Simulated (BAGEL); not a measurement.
# A workflow on singlet [C2H3BFNO]2+

Wanted: a single-point energy (singlet [C2H3BFNO]2+, HF/6-31G*), then a single-point energy (doublet C2H3BFNO+, CASSCF(3,3)/6-31G*) of C2H3BFNO. 

The calculation is run with BAGEL 1.2.2.

2 further runs of the same task are left out: 2 set aside as unsound or not needed.

### 1 Starting point

[C2H3BFNO]2+ has 9 atoms, charge +2, and is taken as a singlet. SMILES of the parent species: `FC/N=C1/BO1`. The coordinates come from a PBE0-D4/def2-TZVP relaxation. This is one conformer, not always the lowest. That shape belongs to the parent species and isn't relaxed for this state.

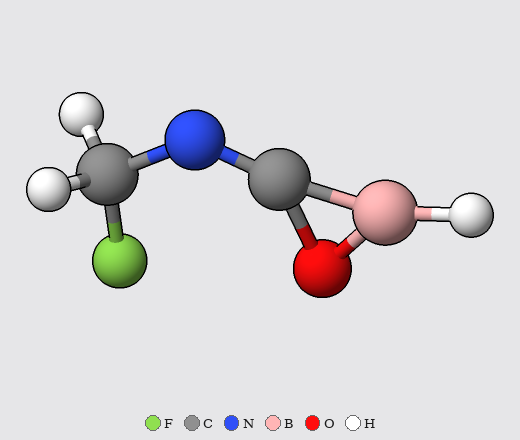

The structure, seen from a chosen angle (fluorine green, carbon grey, nitrogen blue, boron pink, oxygen red, hydrogen white).

### 2 A single-point energy at HF/6-31G(d) (density fitting with svp-jkfit, spherical functions) (run 1)

hf.json reads:

```json
{ "bagel" : [

{
  "title" : "molecule",
  "basis" : "6-31gs.json",
  "df_basis" : "svp-jkfit",
  "angstrom" : "true",
  "geometry" : [
    { "atom" : "F", "xyz" : [      -1.102800,      -1.536400,       0.320600 ] },
    { "atom" : "C", "xyz" : [      -0.238200,      -0.969900,       1.230600 ] },
    { "atom" : "N", "xyz" : [       0.477900,       0.155300,       0.761300 ] },
    { "atom" : "C", "xyz" : [       0.400200,       0.663100,      -0.359900 ] },
    { "atom" : "B", "xyz" : [       0.473400,       1.428900,      -1.618300 ] },
    { "atom" : "O", "xyz" : [      -0.371300,       0.372100,      -1.569400 ] },
    { "atom" : "H", "xyz" : [      -0.825100,      -0.665900,       2.103100 ] },
    { "atom" : "H", "xyz" : [       0.482600,      -1.738000,       1.528000 ] },
    { "atom" : "H", "xyz" : [       0.791900,       2.244500,      -2.413000 ] }
  ]
},

{ "title" : "hf", "charge" : 2 },

{ "title" : "print", "file" : "orbitals.molden", "orbitals" : "true" }

]}
```

The basis set 6-31G* is read from a file made from the Basis Set Exchange's data (not shown).

Launch:

```sh
BAGEL_NUM_THREADS=1 BAGEL hf.json > hf.out
```

Standard output (excerpt; [...] marks lines left out):

```text
* using 1 threads per process

  ===============================================================
  ===============================================================

  *** Geometry ***

  { "atom" : "F", "xyz" : [     -2.083990,     -2.903375,      0.605846 ] },
  { "atom" : "C", "xyz" : [     -0.450133,     -1.832845,      2.325497 ] },
  { "atom" : "N", "xyz" : [      0.903100,      0.293474,      1.438648 ] },
  { "atom" : "C", "xyz" : [      0.756268,      1.253077,     -0.680112 ] },
  { "atom" : "B", "xyz" : [      0.894596,      2.700230,     -3.058144 ] },
  { "atom" : "O", "xyz" : [     -0.701655,      0.703167,     -2.965736 ] },
  { "atom" : "H", "xyz" : [     -1.559213,     -1.258369,      3.974283 ] },
  { "atom" : "H", "xyz" : [      0.911982,     -3.284344,      2.887502 ] },
  { "atom" : "H", "xyz" : [      1.496474,      4.241490,     -4.559909 ] },

  Number of auxiliary basis functions:      510

  Since a DF basis is specified, we compute 2- and 3-index integrals:
    o Being stored without compression. Storage requirement is 0.033 GB

  Number of basis functions:       90
  Number of electrons      :       44

    * METHOD: MOLECULE                             0.24

  *** RHF ***

  === Nuclear Repulsion ===
   209.7124320834

      * DIIS with orbital gradients will be used.

  === RHF iteration (6-31gs.json) ===
      0       -329.45044256          0.02469119           0.06
      1       -329.53430868          0.02432831           0.06
      2       -329.79616380          0.00375761           0.06
      3       -329.80653284          0.00297060           0.06
      4       -329.81215273          0.00100147           0.06
      5       -329.81442858          0.00075506           0.06
      6       -329.81560817          0.00044566           0.06
      7       -329.81632865          0.00031030           0.06
      8       -329.81663812          0.00022469           0.06
      9       -329.81681355          0.00017352           0.06
     10       -329.81695020          0.00011669           0.06
     11       -329.81698767          0.00006976           0.06
     12       -329.81700290          0.00004322           0.06
     13       -329.81700696          0.00002360           0.06
     14       -329.81700823          0.00001603           0.06
     15       -329.81700844          0.00001034           0.06
     16       -329.81700872          0.00000710           0.06
     17       -329.81700882          0.00000521           0.06
     18       -329.81700886          0.00000426           0.06
     19       -329.81700893          0.00000395           0.06
     20       -329.81700899          0.00000387           0.06
     21       -329.81700903          0.00000387           0.06
     22       -329.81700905          0.00000389           0.06
     23       -329.81700899          0.00000381           0.06
     24       -329.81700898          0.00000371           0.06
     25       -329.81700890          0.00000341           0.06
     26       -329.81700884          0.00000318           0.06
[... 19 lines of this table left out ...]
     46       -329.81700850          0.00000061           0.06
     47       -329.81700850          0.00000061           0.06
     48       -329.81700850          0.00000062           0.06
     49       -329.81700850          0.00000062           0.06
     50       -329.81700850          0.00000062           0.06
     51       -329.81700850          0.00000061           0.06
     52       -329.81700849          0.00000049           0.06
     53       -329.81700848          0.00000026           0.06
     54       -329.81700848          0.00000019           0.06
     55       -329.81700848          0.00000010           0.06
     56       -329.81700848          0.00000003           0.06
     57       -329.81700848          0.00000002           0.06
     58       -329.81700848          0.00000001           0.06
    * SCF iteration converged.

    * Permanent dipole moment:
           (   -1.734053,    -2.414785,     0.555304) a.u.

    * METHOD: HF                                   3.78

    * METHOD: PRINT                                0.01

  ===============================================================
```

It took 4.2 s on 1 thread of Arm Neoverse V2, shared host.

### 3 Doublet C2H3BFNO+: the energy at CASSCF(3,3)/6-31G(d) (density fitting with svp-jkfit, spherical functions, 2 states averaged) (run 2)

calc.json reads:

```json
{ "bagel" : [

{
  "title" : "molecule",
  "basis" : "6-31gs.json",
  "df_basis" : "svp-jkfit",
  "angstrom" : "true",
  "geometry" : [
    { "atom" : "F", "xyz" : [   -1.102800,   -1.536400,    0.320600 ] },
    { "atom" : "C", "xyz" : [   -0.238200,   -0.969900,    1.230600 ] },
    { "atom" : "N", "xyz" : [    0.477900,    0.155300,    0.761300 ] },
    { "atom" : "C", "xyz" : [    0.400200,    0.663100,   -0.359900 ] },
    { "atom" : "B", "xyz" : [    0.473400,    1.428900,   -1.618300 ] },
    { "atom" : "O", "xyz" : [   -0.371300,    0.372100,   -1.569400 ] },
    { "atom" : "H", "xyz" : [   -0.825100,   -0.665900,    2.103100 ] },
    { "atom" : "H", "xyz" : [    0.482600,   -1.738000,    1.528000 ] },
    { "atom" : "H", "xyz" : [    0.791900,    2.244500,   -2.413000 ] }
  ]
},
{
  "title" : "hf",
  "charge" : 2
},
{
  "title" : "casscf",
  "nstate" : 2,
  "nact" : 3,
  "nclosed" : 20,
  "charge" : 1,
  "nspin" : 1,
  "active" : [14, 22, 23],
  "maxiter" : 200,
  "natocc" : "true"
},
{
  "title" : "print",
  "file" : "orbitals.molden",
  "orbitals" : "true"
}

]}
```

The basis set 6-31G* is read from a file made from the Basis Set Exchange's data (not shown).

Launch:

```sh
BAGEL_NUM_THREADS=1 BAGEL calc.json > calc.out
```

Standard output:

```text
* using 1 threads per process

  ===============================================================
  ===============================================================

  *** Geometry ***

  { "atom" : "F", "xyz" : [     -2.083990,     -2.903375,      0.605846 ] },
  { "atom" : "C", "xyz" : [     -0.450133,     -1.832845,      2.325497 ] },
  { "atom" : "N", "xyz" : [      0.903100,      0.293474,      1.438648 ] },
  { "atom" : "C", "xyz" : [      0.756268,      1.253077,     -0.680112 ] },
  { "atom" : "B", "xyz" : [      0.894596,      2.700230,     -3.058144 ] },
  { "atom" : "O", "xyz" : [     -0.701655,      0.703167,     -2.965736 ] },
  { "atom" : "H", "xyz" : [     -1.559213,     -1.258369,      3.974283 ] },
  { "atom" : "H", "xyz" : [      0.911982,     -3.284344,      2.887502 ] },
  { "atom" : "H", "xyz" : [      1.496474,      4.241490,     -4.559909 ] },

  Number of auxiliary basis functions:      510

  Since a DF basis is specified, we compute 2- and 3-index integrals:
    o Being stored without compression. Storage requirement is 0.033 GB

  Number of basis functions:       90
  Number of electrons      :       44

    * METHOD: MOLECULE                             0.24

  *** RHF ***

  === Nuclear Repulsion ===
   209.7124320834

      * DIIS with orbital gradients will be used.

  === RHF iteration (6-31gs.json) ===
      0       -329.45044256          0.02469119           0.06
      1       -329.53430868          0.02432831           0.06
      2       -329.79616380          0.00375761           0.06
      3       -329.80653284          0.00297060           0.06
      4       -329.81215273          0.00100147           0.06
      5       -329.81442858          0.00075506           0.06
      6       -329.81560817          0.00044566           0.06
      7       -329.81632865          0.00031030           0.06
      8       -329.81663812          0.00022469           0.07
      9       -329.81681355          0.00017352           0.06
     10       -329.81695020          0.00011669           0.06
     11       -329.81698767          0.00006976           0.06
     12       -329.81700290          0.00004322           0.06
     13       -329.81700696          0.00002360           0.06
     14       -329.81700823          0.00001603           0.06
     15       -329.81700844          0.00001034           0.06
[... 35 lines of this table left out ...]
     51       -329.81700850          0.00000061           0.06
     52       -329.81700849          0.00000049           0.06
     53       -329.81700848          0.00000026           0.07
     54       -329.81700848          0.00000019           0.06
     55       -329.81700848          0.00000010           0.06
     56       -329.81700848          0.00000003           0.06
     57       -329.81700848          0.00000002           0.06
     58       -329.81700848          0.00000001           0.06
    * SCF iteration converged.

    * Permanent dipole moment:
           (   -1.734053,    -2.414785,     0.555304) a.u.

    * METHOD: HF                                   3.84

  ---------------------------
      CASSCF calculation
  ---------------------------

    ==== Active orbitals : =====
         Orbital 14
         Orbital 22
         Orbital 23
    ============================

    * nstate   :      2
    * nclosed  :     20
    * nact     :      3
    * nvirt    :     67
  === CASSCF iteration (6-31gs.json) ===

    * Using the second-order algorithm

      0  0      -330.45807122     1.53e-02      0.02
      0  1      -330.24561408     0.00e+00      0.02

      1  0      -330.49605647     6.30e-04      0.42
      1  1      -330.27809390     0.00e+00      0.42

      2  0      -330.51246195     9.07e-03      0.42
      2  1      -330.44669324     0.00e+00      0.42

      3  0      -330.52228717     1.94e-03      0.38
      3  1      -330.48880141     0.00e+00      0.38

      4  0      -330.53005044     1.15e-03      0.38
      4  1      -330.48815680     0.00e+00      0.38

      5  0      -330.53109593     6.90e-04      0.38
[... 38 lines of this table left out ...]
     18  0      -330.53073161     3.91e-08      0.34
     18  1      -330.48987151     0.00e+00      0.34

     19  0      -330.53073158     1.81e-08      0.32
     19  1      -330.48987153     0.00e+00      0.32

     20  0      -330.53073157     8.35e-09      0.30
     20  1      -330.48987154     0.00e+00      0.30

    * Second-order optimization converged. *

     guess   0:   closed .1.                  open 1..
     guess   1:   closed 1..                  open .1.

  === FCI iteration ===

      0  0      -330.50670501     4.79e-02      0.00
      0  1      -330.48760783     1.11e-02      0.00

      1  0      -330.52967760     7.82e-03      0.00
      1  1      -330.48986981     2.92e-04      0.00

      2  0      -330.53072391     5.89e-04      0.00
      2  1      -330.48987154     1.99e-05      0.00

      3  0 *    -330.53073157     1.19e-15      0.00
      3  1 *    -330.48987154     1.64e-15      0.00

     * ci vector, state   0, <S^2> = 0.7500
       a2.     0.9849704056
       a.2    -0.1532974882
       baa    -0.0636169336

     * ci vector, state   1, <S^2> = 0.7500
       2a.     0.9973680208
       .2a    -0.0585990184

    * METHOD: CASSCF                               7.82

    * METHOD: PRINT                                0.01

  ===============================================================
```

It took 12 s on 1 thread of Arm Neoverse V2, shared host.

### 4 Outcome

| quantity | value |
| --- | --- |
| run 1, HF/6-31G*: total energy | -329.81701 Eh |
| run 1, HF/6-31G*: HOMO energy | -25.22 eV |
| run 1, HF/6-31G*: LUMO energy | -17.29 eV |
| run 1, HF/6-31G*: HOMO–LUMO gap | 7.92 eV |
| doublet C2H3BFNO+: energy of the lowest of 2 roots | -330.53073 Eh |
| doublet C2H3BFNO+: lowest excitation energy within this active space | 1.11 eV |

The orbitals (doublet C2H3BFNO+) are averaged over several states, so each root lies above its own optimum (it can stand above Hartree-Fock), and forces and dipoles share that bias.
